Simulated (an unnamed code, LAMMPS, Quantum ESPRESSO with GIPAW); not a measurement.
# NMR parameters of a model of amorphous germanium-doped silica, Ge4Si13O34, part 3 of 3

LAMMPS, the unnamed code and Quantum ESPRESSO with GIPAW; PBE.

So far. Step 3 (Field gradients): The largest coupling is 23.8 MHz, on Ge1 (Ge[4]).

**5. Shieldings**

Level of this step: DFT, PBE, plane-wave PAW (pslibrary 1.0.0 recipes), scalar-relativistic, GIPAW shieldings (Quantum ESPRESSO with GIPAW).

Linear response to a magnetic field of long wavelength gives the induced current, and from it the shielding tensor of every atom at once.

nmr.in

```
&inputgipaw
  job = 'nmr'
  prefix = 'x'
  tmp_dir = './tmp/'
  restart_mode = 'from_scratch'
  verbosity = 'low'
  q_gipaw = 0.01
  spline_ps = .true.
  conv_threshold = 1.0d-12
  use_nmr_macroscopic_shape = .false.
  pawproj(1) = .true.
  pawproj(2) = .true.
  pawproj(3) = .true.
/
```

On the command line:

```
$ mpirun -np 4 gipaw.x -in nmr.in > nmr.out
```

Log:

```text
[banner, memory and clock lines left out]
[a note of our patched build left out]

     Parallelizing q-star over 1 images

     IMPORTANT: XC functional enforced from input :
     Exchange-correlation= PBE
                           (   1   4   3   4   0   0   0)
     Any further DFT definition will be discarded
     Please, verify this is what you really want

     Check: negative core charge=   -0.000003
[...]
alpha_pv=     47.1159 eV

     spline_ps is .false., expect some extrapolation errors

     q-space interpolation up to    60.00 Rydberg

     GIPAW job: nmr
     NMR macroscopic correction: no
[...]
Computing the magnetic susceptibility     isolve=0    ethr=  0.1000E-11
     Starting from scratch
     k-point #    1 of     1      pool #  1

     End of magnetic susceptibility calculation

     f-sum rule (1st term):
          -265.3901          0.1185          0.0656
             0.1164       -265.3829          0.0865
             0.0644          0.0838       -265.3369

     f-sum rule (2nd term):
            -5.8214         -0.0001         -0.0008
             0.0016         -5.8080         -0.0010
             0.0008          0.0020         -5.8160

     f-sum rule (should be  -271.1215):
          -271.2116          0.1185          0.0648
             0.1180       -271.1909          0.0855
             0.0651          0.0858       -271.1529

[... susceptibilities left out ...]
     Contributions to the NMR chemical shifts: -------------------------------

     Macroscopic shape contribution in ppm:                    0.00
             0.0000          0.0000          0.0000
             0.0000          0.0000          0.0000
             0.0000          0.0000          0.0000

     Core contribution in ppm:

     Atom  1  Ge  pos: (  0.224629  0.491360  0.634808)  core sigma:        2451.73
     Atom  2  Ge  pos: (  0.642980  0.067917  0.997949)  core sigma:        2451.73
     Atom  3  Ge  pos: (  0.602155  0.255717  0.532239)  core sigma:        2451.73
     Atom  4  Ge  pos: (  0.831495  0.295385  0.299287)  core sigma:        2451.73
     Atom  5  Si  pos: (  0.963500  0.699950  0.642116)  core sigma:         837.79
     Atom  6  Si  pos: (  0.293595  0.314398  0.376448)  core sigma:         837.79
     Atom  7  Si  pos: (  0.886824  0.610467  0.341769)  core sigma:         837.79
     Atom  8  Si  pos: (  0.182276  0.239437  0.841339)  core sigma:         837.79
     Atom  9  Si  pos: (  0.609841  0.357852  0.037187)  core sigma:         837.79
[...]
Atom 17  Si  pos: (  0.590207  0.736614  0.309243)  core sigma:         837.79
     Atom 18  O   pos: (  0.715850  0.439610  0.880525)  core sigma:         271.07
     Atom 19  O   pos: (  0.935658  0.848949  0.723473)  core sigma:         271.07
     Atom 20  O   pos: (  0.222474  0.179572  0.298980)  core sigma:         271.07
     Atom 21  O   pos: (  1.038596  0.173981  0.812249)  core sigma:         271.07
     Atom 22  O   pos: (  0.452648  0.671197  0.235980)  core sigma:         271.07
[...]
Atom 51  O   pos: (  0.633591  0.879676  0.224394)  core sigma:         271.07

     Bare contribution in ppm:

     Atom  1  Ge  pos: (  0.224629  0.491360  0.634808)  bare sigma:          28.62
[...]
Atom  2  Ge  pos: (  0.642980  0.067917  0.997949)  bare sigma:          28.71
[...]
Atom  3  Ge  pos: (  0.602155  0.255717  0.532239)  bare sigma:          28.69
[...]
Atom  4  Ge  pos: (  0.831495  0.295385  0.299287)  bare sigma:          28.52
[...]
Atom  5  Si  pos: (  0.963500  0.699950  0.642116)  bare sigma:         -26.39
[...]
Atom  6  Si  pos: (  0.293595  0.314398  0.376448)  bare sigma:         -26.01
[...]
Atom  7  Si  pos: (  0.886824  0.610467  0.341769)  bare sigma:         -26.21
[...]
Atom 27  O   pos: (  0.954046  0.175689  0.233195)  Total sigma:         205.29
[...]
O      27    anisotropy:     86.40    eta:    0.0916
[...]
Atom 28  O   pos: (  0.619160  0.655128  0.722465)  Total sigma:         193.21
[...]
O      28    anisotropy:     63.83    eta:    0.2204
[...]
Atom 29  O   pos: (  0.986648  0.652544  0.211043)  Total sigma:         211.52
[...]
O      29    anisotropy:     89.24    eta:    0.0414
[...]
Atom 30  O   pos: (  0.160914  0.205284  0.025067)  Total sigma:         203.81
[...]
O      30    anisotropy:     81.42    eta:    0.1283
[...]
Atom 31  O   pos: (  0.529726  0.885960  0.930339)  Total sigma:         185.13
[...]
O      31    anisotropy:     57.33    eta:    0.2414
[...]
Atom 32  O   pos: (  0.573286  0.237909  1.005805)  Total sigma:         184.52
[...]
O      32    anisotropy:     76.39    eta:    0.3412
[...]
Atom 33  O   pos: (  0.193907  0.358920  0.509173)  Total sigma:         179.76
[...]
O      33    anisotropy:     73.11    eta:    0.2191
[...]
Atom 34  O   pos: (  0.401165  0.824396  0.694969)  Total sigma:         203.89
[...]
O      34    anisotropy:     63.33    eta:    0.1551
[...]
Atom 35  O   pos: (  0.241742  0.626060  0.067119)  Total sigma:         209.61
[...]
O      35    anisotropy:     76.37    eta:    0.2142
[...]
Atom 36  O   pos: (  0.722576  0.629603  0.299615)  Total sigma:         196.39
[...]
O      36    anisotropy:     74.85    eta:    0.1104
[...]
Atom 37  O   pos: (  0.723346  0.360953  0.164379)  Total sigma:         199.24
[...]
O      37    anisotropy:     82.86    eta:    0.2218
[...]
Atom 38  O   pos: (  0.130082  0.648076  0.625122)  Total sigma:         190.63
[...]
O      38    anisotropy:     85.34    eta:    0.5299
[...]
Atom 39  O   pos: (  0.920608  0.711419  0.476396)  Total sigma:         203.91
[...]
O      39    anisotropy:     76.69    eta:    0.2147
[...]
Atom 40  O   pos: (  0.550100  0.762851  0.473160)  Total sigma:         209.32
[...]
O      40    anisotropy:     85.00    eta:    0.1861
[...]
Atom 41  O   pos: (  0.912831  0.443372  0.376126)  Total sigma:         185.00
[...]
O      41    anisotropy:     63.21    eta:    0.3820
[...]
Atom 42  O   pos: (  0.191921  0.405101  0.794911)  Total sigma:         195.01
[...]
O      42    anisotropy:     79.34    eta:    0.5203
[...]
Atom 43  O   pos: (  0.824004  0.961299  0.959764)  Total sigma:         209.41
[...]
O      43    anisotropy:     96.03    eta:    0.1092
[...]
Atom 44  O   pos: (  0.574207  0.135452  0.668521)  Total sigma:         193.33
[...]
O      44    anisotropy:     86.36    eta:    0.3053
[...]
Atom 45  O   pos: (  0.070500  0.811769  0.936295)  Total sigma:         203.43
[...]
O      45    anisotropy:     87.56    eta:    0.0432
[...]
Atom 46  O   pos: (  0.295518  0.445009  0.267648)  Total sigma:         202.95
[...]
O      46    anisotropy:     94.82    eta:    0.1928
[...]
Atom 47  O   pos: (  0.318753  0.157301  0.780232)  Total sigma:         206.32
[...]
O      47    anisotropy:     97.72    eta:    0.0330
[...]
Atom 48  O   pos: (  0.879120  0.567935  0.710214)  Total sigma:         199.61
[...]
O      48    anisotropy:     75.52    eta:    0.1701
[...]
Atom 49  O   pos: (  0.152267  0.863188  0.193281)  Total sigma:         208.51
[...]
O      49    anisotropy:     78.96    eta:    0.0643
[...]
Atom 50  O   pos: (  0.476488  0.463347  0.055957)  Total sigma:         211.76
[...]
O      50    anisotropy:     94.14    eta:    0.1029
[...]
Atom 51  O   pos: (  0.633591  0.879676  0.224394)  Total sigma:         196.12
[...]
O      51    anisotropy:     69.04    eta:    0.2236
[...]
```

This build of gipaw.x prints that it isn't audited and that its numbers are no references by themselves.

The f-sum rule, a check on cutoff and mesh, is missed by at most 0.090 electrons on its diagonal, or 0.002 an atom. Its off-diagonal terms don't vanish on a single k-point.

**6. NMR parameters atom by atom**

A spectrum shows classes of sites and no single atoms, so each atom is labelled by its neighbours.

Reference lines, from the same functional and files: 29Si: δ = (307.6 − σ) / 1.246, zero at TMS, fitted to 11 measured sites in Al2Si2O5(OH)4, Al2SiO5, BaSiO3, Li2Si2O5, LiAlSi2O6, Mg3Si4O10(OH)2, Na2Si2O5, SiO2 and SrLi2SiO4 and others, with a scatter of 1.4 ppm (standard error over the points kept); 17O: δ = (263.5 − σ) / 1.182, zero at liquid water, fitted to 7 measured sites in Al2O3, Li2SO4·H2O, MgO, Na2Si2O5 and SiO2, with a scatter of 5.0 ppm (standard error over the points kept). Those crystals were relaxed in atoms and cell by the unnamed code on the PAW set used for this model (soft_1). The σ that goes into the lines is σ_iso plus the shape term of a spherical sample, 7.2 ppm here. The silicon line rests on four-coordinate oxides alone. Of the shifts, some of 29Si (fitted from -108.5 to -68 ppm) lie beyond the fitted range, where the error can exceed the scatter.

The shieldings hold no macroscopic shape term. Neighbours count within bond cut-offs, each next neighbour once, also across a shared edge; Qn counts bridges to any network cation, and angles are those at anions between two network cations; modifiers count anions within a fixed reach (Li 2.6, Na and Ca 3.0, Sr 3.2, Ba 3.4, K 3.45 Å to O), and bonds to H stay out of an anion's mean; (×n) marks like atoms. Qn is a tetrahedron with n bridging anions; a number in brackets is a coordination number. C_Q is for 17O and 73Ge.

```tsv
atom	surroundings	further	mean bond (Å)	bridge angle (°)	σ_iso (ppm)	span (ppm)	δ_iso (ppm)	C_Q (MHz)	η_Q
Ge1	Ge[4]	next 4 Si	1.759	134	1377	75	-	-23.8	0.79
Ge2	Ge[4]	next 4 Si	1.758	141	1393	56	-	-11.01	0.85
Ge3	Ge[4]	next 1 Ge, 3 Si	1.756	146	1408	51	-	-17.17	0.95
Ge4	Ge[4]	next 1 Ge, 3 Si	1.761	140	1389	71	-	-11.96	0.55
Si5	Q4	next 1 Ge, 3 Si	1.633	139	425.7	29.0	-100.6	-	-
Si6	Q4	next 2 Ge, 2 Si	1.629	147	433.4	19.5	-106.7	-	-
Si7	Q4	next 1 Ge, 3 Si	1.631	142	429.5	10.3	-103.6	-	-
Si8	Q4	next 1 Ge, 3 Si	1.635	147	433.1	29.4	-106.5	-	-
Si9	Q4	next 2 Ge, 2 Si	1.624	149	435.4	9.6	-108.3	-	-
Si10	Q4	next 4 Si	1.622	149	437.6	28.4	-110.2	-	-
Si11	Q4	next 1 Ge, 3 Si	1.631	146	433.0	19.5	-106.4	-	-
Si12	Q4	next 4 Si	1.628	147	436.5	23.1	-109.2	-	-
Si13	Q4	next 2 Ge, 2 Si	1.633	140	424.8	15.9	-99.9	-	-
Si14	Q4	next 1 Ge, 3 Si	1.624	144	432.6	19.0	-106.1	-	-
Si15	Q4	next 1 Ge, 3 Si	1.634	137	424.1	16.4	-99.3	-	-
Si16	Q4	next 1 Ge, 3 Si	1.638	150	438.2	29.1	-110.6	-	-
Si17	Q4	next 1 Ge, 3 Si	1.625	145	432.7	19.6	-106.2	-	-
O18	bridging Si-O-Si	-	1.615	152	210.8	-	38.5	-6.27	0.10
O19	bridging Si-O-Si	-	1.641	141	220.2	-	30.6	-6.69	0.14
O20	bridging Si-O-Si	-	1.629	145	219.1	-	31.4	-6.44	0.15
O21	bridging Si-O-Si	-	1.645	138	205.2	-	43.2	-6.54	0.24
O22	bridging Si-O-Si	-	1.612	154	206.5	-	42.2	-6.19	0.13
O23	bridging Ge-O-Ge	-	1.764	126	171.5	-	71.7	-8.08	0.74
O24	bridging Ge-O-Si	-	1.693	161	202.5	-	45.5	-8.49	0.05
O25	bridging Ge-O-Si	-	1.693	154	195.4	-	51.5	-8.17	0.19
O26	bridging Ge-O-Si	-	1.701	140	194.4	-	52.4	-7.64	0.24
O27	bridging Ge-O-Si	-	1.692	147	205.3	-	43.2	-8.07	0.25
O28	bridging Si-O-Si	-	1.633	132	193.2	-	53.4	-5.54	0.33
O29	bridging Si-O-Si	-	1.619	157	211.5	-	37.9	-6.49	0.07
O30	bridging Si-O-Si	-	1.629	148	203.8	-	44.4	-6.38	0.19
O31	bridging Ge-O-Si	-	1.703	124	185.1	-	60.2	-7.07	0.55
O32	bridging Ge-O-Si	-	1.688	136	184.5	-	60.7	-7.05	0.42
O33	bridging Ge-O-Si	-	1.701	128	179.8	-	64.8	-7.06	0.44
O34	bridging Si-O-Si	-	1.629	129	203.9	-	44.3	-5.53	0.44
O35	bridging Si-O-Si	-	1.633	138	209.6	-	39.5	-6.30	0.34
O36	bridging Si-O-Si	-	1.625	143	196.4	-	50.7	-6.06	0.20
O37	bridging Ge-O-Si	-	1.693	158	199.2	-	48.3	-8.37	0.01
O38	bridging Ge-O-Si	-	1.688	134	190.6	-	55.6	-7.45	0.32
O39	bridging Si-O-Si	-	1.635	140	203.9	-	44.3	-6.21	0.26
O40	bridging Si-O-Si	-	1.632	148	209.3	-	39.7	-6.53	0.24
O41	bridging Ge-O-Si	-	1.706	129	185.0	-	60.3	-7.53	0.39
O42	bridging Ge-O-Si	-	1.701	134	195.0	-	51.8	-7.63	0.26
O43	bridging Ge-O-Si	-	1.695	169	209.4	-	39.7	-8.81	0.04
O44	bridging Ge-O-Si	-	1.698	141	193.3	-	53.3	-7.83	0.25
O45	bridging Si-O-Si	-	1.627	149	203.4	-	44.7	-6.30	0.13
O46	bridging Si-O-Si	-	1.619	155	203.0	-	45.1	-6.28	0.11
O47	bridging Si-O-Si	-	1.620	166	206.3	-	42.3	-6.71	0.13
O48	bridging Si-O-Si	-	1.626	139	199.6	-	48.0	-5.74	0.25
O49	bridging Si-O-Si	-	1.633	144	208.5	-	40.4	-6.30	0.21
O50	bridging Si-O-Si	-	1.627	151	211.8	-	37.7	-6.55	0.20
O51	bridging Ge-O-Si	-	1.699	135	196.1	-	50.9	-7.89	0.39
```

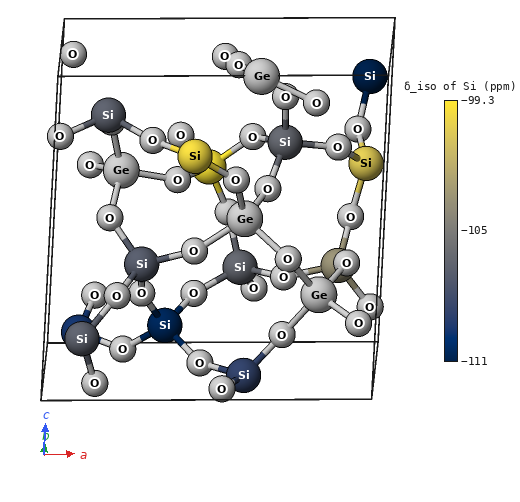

The Si atoms coloured by δ_iso. Bonds to atoms that aren't drawn are left out. Some periodic images of atoms are drawn too.

Gathered by surroundings (P_Q = |C_Q| (1 + η²/3)^½):

```tsv
nucleus	surroundings	atoms	scale	mean (ppm)	range (ppm)	mean P_Q (MHz)
29Si	Q4	13	δ_iso	-105.7	-110.6 to -99.3	-
17O	bridging Ge-O-Ge	1	δ_iso	71.7	-	8.78
17O	bridging Ge-O-Si	14	δ_iso	52.7	39.7 to 64.8	7.91
17O	bridging Si-O-Si	19	δ_iso	42.0	30.6 to 53.4	6.32
73Ge	Ge[4]	4	σ_iso	1392	1377 to 1408	17.62
```

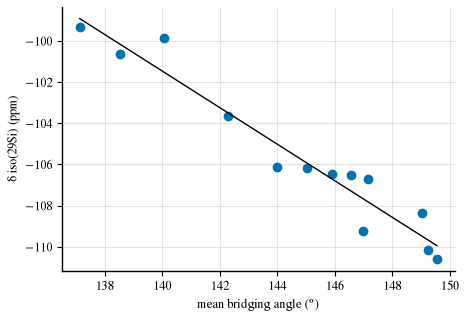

δ_iso of the Q4 sites against their mean bridging angle, with a straight-line fit.

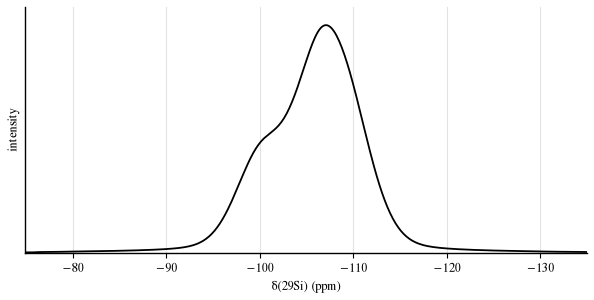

Simulated spectrum: 29Si MAS at 20 kHz, 9.4 T (79.6 MHz), lines broadened by 6 ppm; rigid lattice, with dipolar and J couplings left out. Well-separated maxima, weaker and overlapping ones left out (ppm: height): -107.0: 1.00.

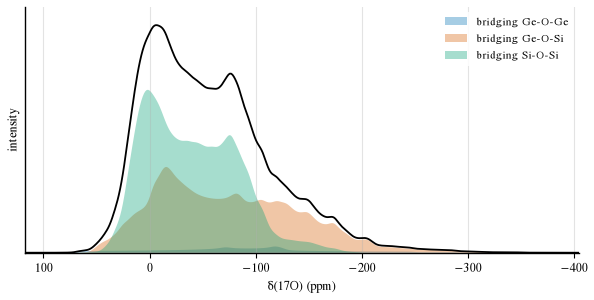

Simulated spectrum: 17O fast MAS, 9.4 T (54.3 MHz), central transition to second order, lines broadened by 8 ppm; rigid lattice, with dipolar and J couplings and satellite transitions left out. Well-separated maxima, weaker and overlapping ones left out (ppm: height): -6: 1.00, -76: 0.79.

**7. A run with a fault**

nmr.in: that of step 5 with these lines changed.

```diff
@@ -8,3 +8,3 @@
   spline_ps = .true.
-  conv_threshold = 1.0d-12
+  conv_threshold = 0.01
   use_nmr_macroscopic_shape = .false.
```

Log:

```text
[banner, memory and clock lines left out]
[a note of our patched build left out]

     Parallelizing q-star over 1 images

     IMPORTANT: XC functional enforced from input :
     Exchange-correlation= PBE
                           (   1   4   3   4   0   0   0)
     Any further DFT definition will be discarded
     Please, verify this is what you really want

     Check: negative core charge=   -0.000003
[...]
alpha_pv=     47.1159 eV

     spline_ps is .false., expect some extrapolation errors

     q-space interpolation up to    60.00 Rydberg

     GIPAW job: nmr
     NMR macroscopic correction: no
[...]
Computing the magnetic susceptibility     isolve=0    ethr=  0.1000E-01
     Starting from scratch
     k-point #    1 of     1      pool #  1

     End of magnetic susceptibility calculation

     f-sum rule (1st term):
          -263.5249          0.0252          0.1348
             0.0148       -263.4367         -0.0487
             0.1675          0.1739       -263.4516

     f-sum rule (2nd term):
            -5.8214         -0.0001         -0.0008
             0.0016         -5.8080         -0.0010
             0.0008          0.0020         -5.8160

     f-sum rule (should be  -271.1215):
          -269.3463          0.0252          0.1340
             0.0165       -269.2447         -0.0497
             0.1683          0.1758       -269.2676

[... susceptibilities left out ...]
     Contributions to the NMR chemical shifts: -------------------------------

     Macroscopic shape contribution in ppm:                    0.00
             0.0000          0.0000          0.0000
             0.0000          0.0000          0.0000
             0.0000          0.0000          0.0000

     Core contribution in ppm:

     Atom  1  Ge  pos: (  0.224629  0.491360  0.634808)  core sigma:        2451.73
     Atom  2  Ge  pos: (  0.642980  0.067917  0.997949)  core sigma:        2451.73
     Atom  3  Ge  pos: (  0.602155  0.255717  0.532239)  core sigma:        2451.73
     Atom  4  Ge  pos: (  0.831495  0.295385  0.299287)  core sigma:        2451.73
     Atom  5  Si  pos: (  0.963500  0.699950  0.642116)  core sigma:         837.79
     Atom  6  Si  pos: (  0.293595  0.314398  0.376448)  core sigma:         837.79
[...]
Atom 18  O   pos: (  0.715850  0.439610  0.880525)  core sigma:         271.07
     Atom 19  O   pos: (  0.935658  0.848949  0.723473)  core sigma:         271.07
[...]
Bare contribution in ppm:

     Atom  1  Ge  pos: (  0.224629  0.491360  0.634808)  bare sigma:          42.63
[...]
Atom  2  Ge  pos: (  0.642980  0.067917  0.997949)  bare sigma:          37.09
[...]
Atom  3  Ge  pos: (  0.602155  0.255717  0.532239)  bare sigma:          34.97
[...]
Atom 34  O   pos: (  0.401165  0.824396  0.694969)  Total sigma:         189.25
[...]
O      34    anisotropy:    196.13    eta:    0.1585
[...]
Atom 35  O   pos: (  0.241742  0.626060  0.067119)  Total sigma:         191.49
[...]
O      35    anisotropy:    244.96    eta:    0.0406
[...]
Atom 36  O   pos: (  0.722576  0.629603  0.299615)  Total sigma:         189.79
[...]
O      36    anisotropy:    210.80    eta:    0.2285
[...]
Atom 37  O   pos: (  0.723346  0.360953  0.164379)  Total sigma:         227.57
[...]
O      37    anisotropy:    241.58    eta:    0.1783
[...]
Atom 38  O   pos: (  0.130082  0.648076  0.625122)  Total sigma:         235.25
[...]
O      38    anisotropy:    189.25    eta:    0.1128
[...]
Atom 39  O   pos: (  0.920608  0.711419  0.476396)  Total sigma:         205.38
[...]
O      39    anisotropy:    239.84    eta:    0.1605
[...]
Atom 40  O   pos: (  0.550100  0.762851  0.473160)  Total sigma:         199.50
[...]
O      40    anisotropy:    251.42    eta:    0.1020
[...]
Atom 41  O   pos: (  0.912831  0.443372  0.376126)  Total sigma:         224.87
[...]
O      41    anisotropy:    148.47    eta:    0.4696
[...]
Atom 42  O   pos: (  0.191921  0.405101  0.794911)  Total sigma:         245.41
[...]
O      42    anisotropy:    192.42    eta:    0.3713
[...]
Atom 43  O   pos: (  0.824004  0.961299  0.959764)  Total sigma:         252.61
[...]
O      43    anisotropy:    247.81    eta:    0.1881
[...]
Atom 44  O   pos: (  0.574207  0.135452  0.668521)  Total sigma:         229.44
[...]
O      44    anisotropy:    203.14    eta:    0.2073
[...]
Atom 45  O   pos: (  0.070500  0.811769  0.936295)  Total sigma:         192.60
[...]
O      45    anisotropy:    251.68    eta:    0.1800
[...]
Atom 46  O   pos: (  0.295518  0.445009  0.267648)  Total sigma:         189.52
[...]
O      46    anisotropy:    269.45    eta:    0.1316
[...]
Atom 47  O   pos: (  0.318753  0.157301  0.780232)  Total sigma:         211.19
[...]
O      47    anisotropy:    284.94    eta:    0.2398
[...]
Atom 48  O   pos: (  0.879120  0.567935  0.710214)  Total sigma:         197.27
[...]
O      48    anisotropy:    246.80    eta:    0.1350
[...]
Atom 49  O   pos: (  0.152267  0.863188  0.193281)  Total sigma:         201.67
[...]
O      49    anisotropy:    237.61    eta:    0.1664
[...]
Atom 50  O   pos: (  0.476488  0.463347  0.055957)  Total sigma:         199.15
[...]
O      50    anisotropy:    258.53    eta:    0.1204
[...]
Atom 51  O   pos: (  0.633591  0.879676  0.224394)  Total sigma:         240.98
[...]
O      51    anisotropy:    194.99    eta:    0.3640
[...]
```

The run ends without an error, but the fault (a loose response threshold) moves σ_iso of Ge1 by +2659.0 ppm. Its numbers are not to be used.

**8. Results**

* non-bridging anions per network cation: 0.00
* 29Si in Q4: 13 atoms, mean δ_iso -105.7 ppm
* 17O, bridging Ge-O-Ge: 1 atom, mean δ_iso 71.7 ppm, mean P_Q 8.78 MHz
* 17O, bridging Ge-O-Si: 14 atoms, mean δ_iso 52.7 ppm, mean P_Q 7.91 MHz
* 17O, bridging Si-O-Si: 19 atoms, mean δ_iso 42.0 ppm, mean P_Q 6.32 MHz
* 73Ge, Ge with 4 neighbours: 4 atoms, mean σ_iso 1392 ppm, mean P_Q 17.62 MHz

**Reading.** The 51 atoms fall into 5 classes of surroundings; 29Si covers δ_iso -110.6 to -99.3 ppm over Q4. Over the 13 sites of class Q4, δ_iso falls with the mean bridging angle, by 0.89 ppm for each degree (correlation -0.97). The cell shrank by 0.3 % in volume. A cell this small, quenched at 20 K/ps, samples local units but gives no reliable shares of them. In tests on four oxide crystals this set-up gave field gradients 4 to 9 % above those of a second PAW code at oxygen, and 6 % below at Al in corundum. The response used a single k-point, (¼, ¼, ¼). In tests on three oxide cells of about 25 atoms that left errors of 1 to 3.5 ppm on Si and Al, under 1 ppm on B, Li and H and 5 to 12 ppm on O (r.m.s., against a shifted 2×2×2 mesh); other nuclei were not tested. Spans missed by up to 10 ppm on Si and Al and by tens of ppm on O, so none are given for anions.

[Banner, clock, file and message-heading lines were taken out of the pw.x and gipaw.x logs.]

[Logs are printed without paths, hosts, clocks, repeated set-up lines and the standing remarks that a program may print on its own settings, such as how far it seeks lower states.]

[Hosts, paths, dates, database ids (printed as entryN), source tags and the programs' standing remarks are cut or masked in the printed files.]

[Where a shifted k mesh is named, it is that of the shielding runs; field gradients and relaxations by the unnamed code can have run on the unshifted mesh.]

[This study's Quantum ESPRESSO runs used a patched development version (8.0dev).]
